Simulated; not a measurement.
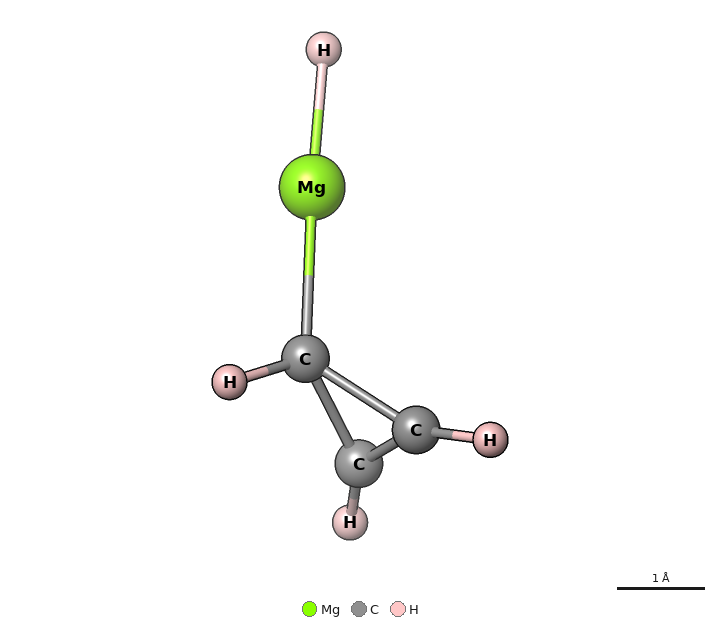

Distant atoms are faded towards the background colour. Computed geometry: PBE-D4/def2-SVP optimisation. No frequency run is at hand to confirm it as a minimum. Masses are those of the most abundant isotopes; constants are for the rigid equilibrium geometry.

Question: Classify the rotor and give the rotational constants (cm⁻¹).

Answer: An asymmetric top (Cs): A = 0.680, B = 0.113, C = 0.109 cm⁻¹. Ray's parameter κ is −0.98, close to the prolate limit.

The run behind this (8 atoms in its input) took 19 s (wall time) on 2 threads of Arm Neoverse V2. The host was shared with other jobs. The program was a development build.
